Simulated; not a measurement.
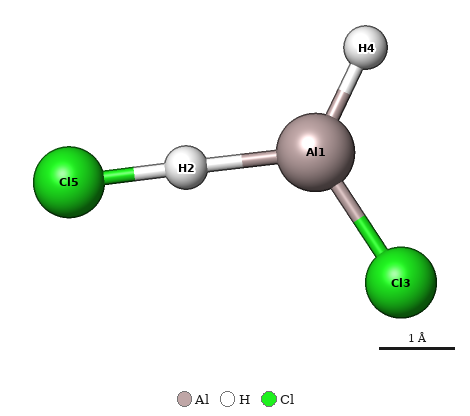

Fig. 1: The input geometry (ball-and-stick view, seen on its broad side; atoms are numbered from 1 in the order of the input). Sticks mark near contacts.

# Run report: AlH$_{2}$Cl$_{2}$, molecular dynamics (part 1 of 3)

System: AlH$_{2}$Cl$_{2}$, multiplicity 2.
Method: UHF/def2-SVP.

It belongs to a series of runs on one base structure; here: dynamics from the highest image of the converged band. Figures and captions count atoms from 1; the log counts them from 0 in places.

**What the program printed**
```
Engine: dft, aarch64-unknown-linux-gnu
Functional definition: HF
  exchange = exact_x
  correlation = 0
622 factors; integrals over basis functions are off by at most 4.0e-4 eV
mean field evaluation 1: about -31610.3742 eV, gradient 1.3e1 eV
mean field evaluation 2: about -31610.3766 eV, gradient 1.3e1 eV
mean field evaluation 4: about -31612.0475 eV, gradient 1.9e0 eV
mean field evaluation 8: about -31612.1508 eV, gradient 1.8e-1 eV
mean field -31612.15195562 eV, -1161.7251568828 hartree, gradient 1.2e-5 eV, S^2 0.776826; 0 other end points of the search recorded, 0 dependent functions left out
the calculation of the forces begins
reference -31612.15195562 eV, -1161.7251568828 hartree; 25, 24 occupied and 39, 40 virtual orbitals, 622 factors
md step     0: t =     0.00 fs  T =   300.0 K  F+E_penalty+E_count = -31612.15195562 eV  E_kin = 0.116334 eV  conserved = -31612.03562162 eV  (38 SCF iters)
these checks for a lower state are left out or cut short: starts, cluster_reference, orbital_swaps, neighbouring_geometries, increment
622 factors; integrals over basis functions are off by at most 3.9e-4 eV
mean field evaluation 16: about -31612.1501 eV, gradient 2.2e-5 eV
mean field -31612.15008450 eV, -1161.7250881206 hartree, gradient 6.5e-5 eV, S^2 0.776459; 0 other end points of the search recorded, 0 dependent functions left out
the calculation of the forces begins
reference -31612.15008450 eV, -1161.7250881206 hartree; 25, 24 occupied and 39, 40 virtual orbitals, 622 factors
md step     1: t =     0.50 fs  T =   295.2 K  F+E_penalty+E_count = -31612.15008450 eV  E_kin = 0.114465 eV  conserved = -31612.03561948 eV  (30 SCF iters)
[... from here on the SCF iterations and repeated set-up lines of each step are left out, up to the last step ...]
md step     2: t =     1.00 fs  T =   281.3 K  F+E_penalty+E_count = -31612.14466473 eV  E_kin = 0.109087 eV  conserved = -31612.03557808 eV  (30 SCF iters)
md step     3: t =     1.50 fs  T =   260.2 K  F+E_penalty+E_count = -31612.13641119 eV  E_kin = 0.100911 eV  conserved = -31612.03550010 eV  (30 SCF iters)
md step     4: t =     2.00 fs  T =   235.2 K  F+E_penalty+E_count = -31612.12660043 eV  E_kin = 0.091204 eV  conserved = -31612.03539641 eV  (31 SCF iters)
md step     5: t =     2.50 fs  T =   210.4 K  F+E_penalty+E_count = -31612.11688841 eV  E_kin = 0.081601 eV  conserved = -31612.03528775 eV  (30 SCF iters)
md step     6: t =     3.00 fs  T =   190.3 K  F+E_penalty+E_count = -31612.10899989 eV  E_kin = 0.073803 eV  conserved = -31612.03519720 eV  (31 SCF iters)
md step     7: t =     3.50 fs  T =   178.5 K  F+E_penalty+E_count = -31612.10436345 eV  E_kin = 0.069217 eV  conserved = -31612.03514636 eV  (31 SCF iters)
md step     8: t =     4.00 fs  T =   177.0 K  F+E_penalty+E_count = -31612.10378134 eV  E_kin = 0.068634 eV  conserved = -31612.03514756 eV  (31 SCF iters)
md step     9: t =     4.50 fs  T =   185.8 K  F+E_penalty+E_count = -31612.10724036 eV  E_kin = 0.072040 eV  conserved = -31612.03520012 eV  (31 SCF iters)
md step    10: t =     5.00 fs  T =   202.8 K  F+E_penalty+E_count = -31612.11392399 eV  E_kin = 0.078634 eV  conserved = -31612.03529022 eV  (31 SCF iters)
md step    11: t =     5.50 fs  T =   224.4 K  F+E_penalty+E_count = -31612.12242187 eV  E_kin = 0.087026 eV  conserved = -31612.03539599 eV  (31 SCF iters)
md step    12: t =     6.00 fs  T =   246.5 K  F+E_penalty+E_count = -31612.13106530 eV  E_kin = 0.095570 eV  conserved = -31612.03549486 eV  (31 SCF iters)
md step    13: t =     6.50 fs  T =   264.9 K  F+E_penalty+E_count = -31612.13828263 eV  E_kin = 0.102715 eV  conserved = -31612.03556773 eV  (31 SCF iters)
md step    14: t =     7.00 fs  T =   276.7 K  F+E_penalty+E_count = -31612.14288771 eV  E_kin = 0.107282 eV  conserved = -31612.03560528 eV  (31 SCF iters)
md step    15: t =     7.50 fs  T =   280.1 K  F+E_penalty+E_count = -31612.14423729 eV  E_kin = 0.108631 eV  conserved = -31612.03560664 eV  (31 SCF iters)
md step    16: t =     8.00 fs  T =   275.1 K  F+E_penalty+E_count = -31612.14225737 eV  E_kin = 0.106680 eV  conserved = -31612.03557775 eV  (31 SCF iters)
md step    17: t =     8.50 fs  T =   262.6 K  F+E_penalty+E_count = -31612.13736331 eV  E_kin = 0.101836 eV  conserved = -31612.03552780 eV  (31 SCF iters)
md step    18: t =     9.00 fs  T =   244.6 K  F+E_penalty+E_count = -31612.13031988 eV  E_kin = 0.094853 eV  conserved = -31612.03546714 eV  (32 SCF iters)
md step    19: t =     9.50 fs  T =   223.5 K  F+E_penalty+E_count = -31612.12208142 eV  E_kin = 0.086676 eV  conserved = -31612.03540503 eV  (32 SCF iters)
md step    20: t =    10.00 fs  T =   201.9 K  F+E_penalty+E_count = -31612.11364503 eV  E_kin = 0.078296 eV  conserved = -31612.03534857 eV  (33 SCF iters)
md step    21: t =    10.50 fs  T =   182.1 K  F+E_penalty+E_count = -31612.10593413 eV  E_kin = 0.070632 eV  conserved = -31612.03530253 eV  (32 SCF iters)
md step    22: t =    11.00 fs  T =   166.2 K  F+E_penalty+E_count = -31612.09971812 eV  E_kin = 0.064449 eV  conserved = -31612.03526924 eV  (32 SCF iters)
md step    23: t =    11.50 fs  T =   155.5 K  F+E_penalty+E_count = -31612.09556678 eV  E_kin = 0.060317 eV  conserved = -31612.03524965 eV  (35 SCF iters)
md step    24: t =    12.00 fs  T =   151.1 K  F+E_penalty+E_count = -31612.09383006 eV  E_kin = 0.058586 eV  conserved = -31612.03524362 eV  (48 SCF iters)
md step    25: t =    12.50 fs  T =   153.1 K  F+E_penalty+E_count = -31612.09463563 eV  E_kin = 0.059385 eV  conserved = -31612.03525106 eV  (35 SCF iters)
md step    26: t =    13.00 fs  T =   161.5 K  F+E_penalty+E_count = -31612.09789236 eV  E_kin = 0.062621 eV  conserved = -31612.03527115 eV  (36 SCF iters)
md step    27: t =    13.50 fs  T =   175.3 K  F+E_penalty+E_count = -31612.10329866 eV  E_kin = 0.067995 eV  conserved = -31612.03530375 eV  (35 SCF iters)
md step    28: t =    14.00 fs  T =   193.4 K  F+E_penalty+E_count = -31612.11035096 eV  E_kin = 0.075003 eV  conserved = -31612.03534808 eV  (36 SCF iters)
md step    29: t =    14.50 fs  T =   213.9 K  F+E_penalty+E_count = -31612.11836275 eV  E_kin = 0.082961 eV  conserved = -31612.03540198 eV  (35 SCF iters)
md step    30: t =    15.00 fs  T =   234.8 K  F+E_penalty+E_count = -31612.12650572 eV  E_kin = 0.091045 eV  conserved = -31612.03546101 eV  (35 SCF iters)
md step    31: t =    15.50 fs  T =   253.7 K  F+E_penalty+E_count = -31612.13388680 eV  E_kin = 0.098369 eV  conserved = -31612.03551758 eV  (35 SCF iters)
md step    32: t =    16.00 fs  T =   268.5 K  F+E_penalty+E_count = -31612.13966921 eV  E_kin = 0.104108 eV  conserved = -31612.03556161 eV  (32 SCF iters)
md step    33: t =    16.50 fs  T =   277.6 K  F+E_penalty+E_count = -31612.14322901 eV  E_kin = 0.107646 eV  conserved = -31612.03558255 eV  (34 SCF iters)
md step    34: t =    17.00 fs  T =   280.4 K  F+E_penalty+E_count = -31612.14431689 eV  E_kin = 0.108745 eV  conserved = -31612.03557151 eV  (32 SCF iters)
md step    35: t =    17.50 fs  T =   277.6 K  F+E_penalty+E_count = -31612.14318078 eV  E_kin = 0.107654 eV  conserved = -31612.03552639 eV  (32 SCF iters)
md step    36: t =    18.00 fs  T =   271.1 K  F+E_penalty+E_count = -31612.14058859 eV  E_kin = 0.105135 eV  conserved = -31612.03545329 eV  (32 SCF iters)
md step    37: t =    18.50 fs  T =   263.9 K  F+E_penalty+E_count = -31612.13771760 eV  E_kin = 0.102348 eV  conserved = -31612.03536933 eV  (34 SCF iters)
md step    38: t =    19.00 fs  T =   259.4 K  F+E_penalty+E_count = -31612.13589906 eV  E_kin = 0.100604 eV  conserved = -31612.03529546 eV  (32 SCF iters)
md step    39: t =    19.50 fs  T =   260.5 K  F+E_penalty+E_count = -31612.13628437 eV  E_kin = 0.101031 eV  conserved = -31612.03525347 eV  (32 SCF iters)
md step    40: t =    20.00 fs  T =   268.9 K  F+E_penalty+E_count = -31612.13951780 eV  E_kin = 0.104261 eV  conserved = -31612.03525663 eV  (31 SCF iters)
md step    41: t =    20.50 fs  T =   284.3 K  F+E_penalty+E_count = -31612.14553264 eV  E_kin = 0.110227 eV  conserved = -31612.03530587 eV  (31 SCF iters)
md step    42: t =    21.00 fs  T =   304.7 K  F+E_penalty+E_count = -31612.15353906 eV  E_kin = 0.118150 eV  conserved = -31612.03538904 eV  (32 SCF iters)
md step    43: t =    21.50 fs  T =   326.8 K  F+E_penalty+E_count = -31612.16221056 eV  E_kin = 0.126725 eV  conserved = -31612.03548534 eV  (33 SCF iters)
md step    44: t =    22.00 fs  T =   346.7 K  F+E_penalty+E_count = -31612.17000441 eV  E_kin = 0.134432 eV  conserved = -31612.03557269 eV  (32 SCF iters)
md step    45: t =    22.50 fs  T =   360.7 K  F+E_penalty+E_count = -31612.17551054 eV  E_kin = 0.139879 eV  conserved = -31612.03563184 eV  (33 SCF iters)
md step    46: t =    23.00 fs  T =   366.4 K  F+E_penalty+E_count = -31612.17774031 eV  E_kin = 0.142087 eV  conserved = -31612.03565342 eV  (31 SCF iters)
md step    47: t =    23.50 fs  T =   362.7 K  F+E_penalty+E_count = -31612.17628554 eV  E_kin = 0.140649 eV  conserved = -31612.03563630 eV  (31 SCF iters)
md step    48: t =    24.00 fs  T =   350.1 K  F+E_penalty+E_count = -31612.17134635 eV  E_kin = 0.135760 eV  conserved = -31612.03558663 eV  (31 SCF iters)
md step    49: t =    24.50 fs  T =   330.4 K  F+E_penalty+E_count = -31612.16364843 eV  E_kin = 0.128135 eV  conserved = -31612.03551380 eV  (31 SCF iters)
md step    50: t =    25.00 fs  T =   306.5 K  F+E_penalty+E_count = -31612.15429655 eV  E_kin = 0.118868 eV  conserved = -31612.03542890 eV  (32 SCF iters)
md step    51: t =    25.50 fs  T =   281.8 K  F+E_penalty+E_count = -31612.14460173 eV  E_kin = 0.109259 eV  conserved = -31612.03534250 eV  (33 SCF iters)
md step    52: t =    26.00 fs  T =   259.6 K  F+E_penalty+E_count = -31612.13591397 eV  E_kin = 0.100650 eV  conserved = -31612.03526355 eV  (33 SCF iters)
md step    53: t =    26.50 fs  T =   243.1 K  F+E_penalty+E_count = -31612.12947683 eV  E_kin = 0.094278 eV  conserved = -31612.03519930 eV  (34 SCF iters)
md step    54: t =    27.00 fs  T =   235.1 K  F+E_penalty+E_count = -31612.12630910 eV  E_kin = 0.091154 eV  conserved = -31612.03515533 eV  (79 SCF iters)
md step    55: t =    27.50 fs  T =   237.2 K  F+E_penalty+E_count = -31612.12711264 eV  E_kin = 0.091977 eV  conserved = -31612.03513592 eV  (34 SCF iters)
md step    56: t =    28.00 fs  T =   250.3 K  F+E_penalty+E_count = -31612.13220305 eV  E_kin = 0.097059 eV  conserved = -31612.03514408 eV  (34 SCF iters)
md step    57: t =    28.50 fs  T =   274.1 K  F+E_penalty+E_count = -31612.14146209 eV  E_kin = 0.106280 eV  conserved = -31612.03518164 eV  (35 SCF iters)
md step    58: t =    29.00 fs  T =   307.0 K  F+E_penalty+E_count = -31612.15431373 eV  E_kin = 0.119065 eV  conserved = -31612.03524850 eV  (36 SCF iters)
md step    59: t =    29.50 fs  T =   346.6 K  F+E_penalty+E_count = -31612.16973169 eV  E_kin = 0.134390 eV  conserved = -31612.03534159 eV  (36 SCF iters)
md step    60: t =    30.00 fs  T =   389.0 K  F+E_penalty+E_count = -31612.18629163 eV  E_kin = 0.150837 eV  conserved = -31612.03545468 eV  (36 SCF iters)
md step    61: t =    30.50 fs  T =   429.9 K  F+E_penalty+E_count = -31612.20227917 eV  E_kin = 0.166702 eV  conserved = -31612.03557672 eV  (36 SCF iters)
md step    62: t =    31.00 fs  T =   464.6 K  F+E_penalty+E_count = -31612.21586761 eV  E_kin = 0.180175 eV  conserved = -31612.03569215 eV  (36 SCF iters)
md step    63: t =    31.50 fs  T =   488.9 K  F+E_penalty+E_count = -31612.22536359 eV  E_kin = 0.189582 eV  conserved = -31612.03578184 eV  (37 SCF iters)
md step    64: t =    32.00 fs  T =   499.5 K  F+E_penalty+E_count = -31612.22950362 eV  E_kin = 0.193678 eV  conserved = -31612.03582598 eV  (35 SCF iters)
md step    65: t =    32.50 fs  T =   495.0 K  F+E_penalty+E_count = -31612.22775650 eV  E_kin = 0.191949 eV  conserved = -31612.03580768 eV  (38 SCF iters)
md step    66: t =    33.00 fs  T =   476.7 K  F+E_penalty+E_count = -31612.22056630 eV  E_kin = 0.184846 eV  conserved = -31612.03571994 eV  (36 SCF iters)
md step    67: t =    33.50 fs  T =   448.4 K  F+E_penalty+E_count = -31612.20944575 eV  E_kin = 0.173877 eV  conserved = -31612.03556893 eV  (38 SCF iters)
md step    68: t =    34.00 fs  T =   416.4 K  F+E_penalty+E_count = -31612.19685429 eV  E_kin = 0.161474 eV  conserved = -31612.03538021 eV  (38 SCF iters)
md step    69: t =    34.50 fs  T =   388.4 K  F+E_penalty+E_count = -31612.18581331 eV  E_kin = 0.150623 eV  conserved = -31612.03519066 eV  (38 SCF iters)
md step    70: t =    35.00 fs  T =   372.1 K  F+E_penalty+E_count = -31612.17932161 eV  E_kin = 0.144278 eV  conserved = -31612.03504369 eV  (38 SCF iters)
md step    71: t =    35.50 fs  T =   373.2 K  F+E_penalty+E_count = -31612.17968767 eV  E_kin = 0.144712 eV  conserved = -31612.03497608 eV  (38 SCF iters)
md step    72: t =    36.00 fs  T =   394.5 K  F+E_penalty+E_count = -31612.18796947 eV  E_kin = 0.152963 eV  conserved = -31612.03500614 eV  (38 SCF iters)
md step    73: t =    36.50 fs  T =   434.7 K  F+E_penalty+E_count = -31612.20369734 eV  E_kin = 0.168570 eV  conserved = -31612.03512751 eV  (38 SCF iters)
md step    74: t =    37.00 fs  T =   489.1 K  F+E_penalty+E_count = -31612.22497227 eV  E_kin = 0.189661 eV  conserved = -31612.03531135 eV  (38 SCF iters)
md step    75: t =    37.50 fs  T =   550.3 K  F+E_penalty+E_count = -31612.24890680 eV  E_kin = 0.213391 eV  conserved = -31612.03551594 eV  (37 SCF iters)
md step    76: t =    38.00 fs  T =   610.1 K  F+E_penalty+E_count = -31612.27226665 eV  E_kin = 0.236566 eV  conserved = -31612.03570023 eV  (37 SCF iters)
md step    77: t =    38.50 fs  T =   660.9 K  F+E_penalty+E_count = -31612.29211805 eV  E_kin = 0.256287 eV  conserved = -31612.03583056 eV  (37 SCF iters)
md step    78: t =    39.00 fs  T =   697.4 K  F+E_penalty+E_count = -31612.30633346 eV  E_kin = 0.270441 eV  conserved = -31612.03589215 eV  (38 SCF iters)
md step    79: t =    39.50 fs  T =   716.8 K  F+E_penalty+E_count = -31612.31384852 eV  E_kin = 0.277964 eV  conserved = -31612.03588426 eV  (39 SCF iters)
md step    80: t =    40.00 fs  T =   719.1 K  F+E_penalty+E_count = -31612.31468687 eV  E_kin = 0.278868 eV  conserved = -31612.03581902 eV  (39 SCF iters)
md step    81: t =    40.50 fs  T =   706.8 K  F+E_penalty+E_count = -31612.30979570 eV  E_kin = 0.274082 eV  conserved = -31612.03571342 eV  (39 SCF iters)
md step    82: t =    41.00 fs  T =   683.9 K  F+E_penalty+E_count = -31612.30078216 eV  E_kin = 0.265196 eV  conserved = -31612.03558666 eV  (39 SCF iters)
md step    83: t =    41.50 fs  T =   655.4 K  F+E_penalty+E_count = -31612.28961589 eV  E_kin = 0.254160 eV  conserved = -31612.03545597 eV  (39 SCF iters)
md step    84: t =    42.00 fs  T =   626.7 K  F+E_penalty+E_count = -31612.27835404 eV  E_kin = 0.243019 eV  conserved = -31612.03533532 eV  (39 SCF iters)
md step    85: t =    42.50 fs  T =   602.6 K  F+E_penalty+E_count = -31612.26891421 eV  E_kin = 0.233679 eV  conserved = -31612.03523493 eV  (36 SCF iters)
md step    86: t =    43.00 fs  T =   587.3 K  F+E_penalty+E_count = -31612.26290357 eV  E_kin = 0.227742 eV  conserved = -31612.03516173 eV  (39 SCF iters)
md step    87: t =    43.50 fs  T =   583.8 K  F+E_penalty+E_count = -31612.26149966 eV  E_kin = 0.226379 eV  conserved = -31612.03512025 eV  (39 SCF iters)
md step    88: t =    44.00 fs  T =   593.8 K  F+E_penalty+E_count = -31612.26537348 eV  E_kin = 0.230261 eV  conserved = -31612.03511271 eV  (39 SCF iters)
md step    89: t =    44.50 fs  T =   617.6 K  F+E_penalty+E_count = -31612.27464831 eV  E_kin = 0.239509 eV  conserved = -31612.03513979 eV  (39 SCF iters)
md step    90: t =    45.00 fs  T =   654.2 K  F+E_penalty+E_count = -31612.28888889 eV  E_kin = 0.253688 eV  conserved = -31612.03520039 eV  (40 SCF iters)
md step    91: t =    45.50 fs  T =   701.0 K  F+E_penalty+E_count = -31612.30712324 eV  E_kin = 0.271832 eV  conserved = -31612.03529108 eV  (40 SCF iters)
md step    92: t =    46.00 fs  T =   754.3 K  F+E_penalty+E_count = -31612.32790328 eV  E_kin = 0.292498 eV  conserved = -31612.03540539 eV  (40 SCF iters)
md step    93: t =    46.50 fs  T =   809.4 K  F+E_penalty+E_count = -31612.34941384 eV  E_kin = 0.313881 eV  conserved = -31612.03553320 eV  (42 SCF iters)
md step    94: t =    47.00 fs  T =   861.3 K  F+E_penalty+E_count = -31612.36963882 eV  E_kin = 0.333978 eV  conserved = -31612.03566060 eV  (41 SCF iters)
md step    95: t =    47.50 fs  T =   904.7 K  F+E_penalty+E_count = -31612.38658666 eV  E_kin = 0.350817 eV  conserved = -31612.03577008 eV  (43 SCF iters)
md step    96: t =    48.00 fs  T =   935.4 K  F+E_penalty+E_count = -31612.39856653 eV  E_kin = 0.362724 eV  conserved = -31612.03584242 eV  (163 SCF iters)
md step    97: t =    48.50 fs  T =   950.6 K  F+E_penalty+E_count = -31612.40448634 eV  E_kin = 0.368626 eV  conserved = -31612.03586029 eV  (43 SCF iters)
md step    98: t =    49.00 fs  T =   949.8 K  F+E_penalty+E_count = -31612.40411909 eV  E_kin = 0.368308 eV  conserved = -31612.03581154 eV  (43 SCF iters)
md step    99: t =    49.50 fs  T =   935.0 K  F+E_penalty+E_count = -31612.39827295 eV  E_kin = 0.362577 eV  conserved = -31612.03569623 eV  (66 SCF iters)
md step   100: t =    50.00 fs  T =   911.0 K  F+E_penalty+E_count = -31612.38878229 eV  E_kin = 0.353255 eV  conserved = -31612.03552766 eV  (66 SCF iters)
md step   101: t =    50.50 fs  T =   884.4 K  F+E_penalty+E_count = -31612.37827970 eV  E_kin = 0.342943 eV  conserved = -31612.03533625 eV  (66 SCF iters)
md step   102: t =    51.00 fs  T =   862.8 K  F+E_penalty+E_count = -31612.36973673 eV  E_kin = 0.334577 eV  conserved = -31612.03516018 eV  (66 SCF iters)
md step   103: t =    51.50 fs  T =   853.1 K  F+E_penalty+E_count = -31612.36586680 eV  E_kin = 0.330827 eV  conserved = -31612.03503995 eV  (66 SCF iters)
md step   104: t =    52.00 fs  T =   860.1 K  F+E_penalty+E_count = -31612.36851915 eV  E_kin = 0.333515 eV  conserved = -31612.03500386 eV  (63 SCF iters)
md step   105: t =    52.50 fs  T =   885.0 K  F+E_penalty+E_count = -31612.37824599 eV  E_kin = 0.343185 eV  conserved = -31612.03506086 eV  (42 SCF iters)
md step   106: t =    53.00 fs  T =   925.7 K  F+E_penalty+E_count = -31612.39416826 eV  E_kin = 0.358971 eV  conserved = -31612.03519738 eV  (45 SCF iters)
md step   107: t =    53.50 fs  T =   976.8 K  F+E_penalty+E_count = -31612.41418324 eV  E_kin = 0.378801 eV  conserved = -31612.03538235 eV  (44 SCF iters)
md step   108: t =    54.00 fs  T =  1031.2 K  F+E_penalty+E_count = -31612.43544345 eV  E_kin = 0.399868 eV  conserved = -31612.03557547 eV  (45 SCF iters)
md step   109: t =    54.50 fs  T =  1081.1 K  F+E_penalty+E_count = -31612.45496579 eV  E_kin = 0.419227 eV  conserved = -31612.03573924 eV  (45 SCF iters)
md step   110: t =    55.00 fs  T =  1120.1 K  F+E_penalty+E_count = -31612.47020359 eV  E_kin = 0.434356 eV  conserved = -31612.03584798 eV  (46 SCF iters)
md step   111: t =    55.50 fs  T =  1143.9 K  F+E_penalty+E_count = -31612.47945442 eV  E_kin = 0.443564 eV  conserved = -31612.03589055 eV  (45 SCF iters)
md step   112: t =    56.00 fs  T =  1150.6 K  F+E_penalty+E_count = -31612.48204846 eV  E_kin = 0.446180 eV  conserved = -31612.03586850 eV  (46 SCF iters)
md step   113: t =    56.50 fs  T =  1141.2 K  F+E_penalty+E_count = -31612.47834525 eV  E_kin = 0.442536 eV  conserved = -31612.03580910 eV  (45 SCF iters)
md step   114: t =    57.00 fs  T =  1118.7 K  F+E_penalty+E_count = -31612.46949565 eV  E_kin = 0.433797 eV  conserved = -31612.03569892 eV  (47 SCF iters)
md step   115: t =    57.50 fs  T =  1087.5 K  F+E_penalty+E_count = -31612.45727135 eV  E_kin = 0.421700 eV  conserved = -31612.03557131 eV  (48 SCF iters)
```

The run behind this (5 atoms in its input) took 3.4 min (wall time) on one thread of Arm Neoverse V2, with a peak memory of 0.15 GiB. Launch command: `dft run input.yaml --threads 1 --pin off --max-ram 2048MiB --backend cpu --events-out ev --progress --plain --runs-dir out`. The host was shared, so the time is rough. The program was a development build.
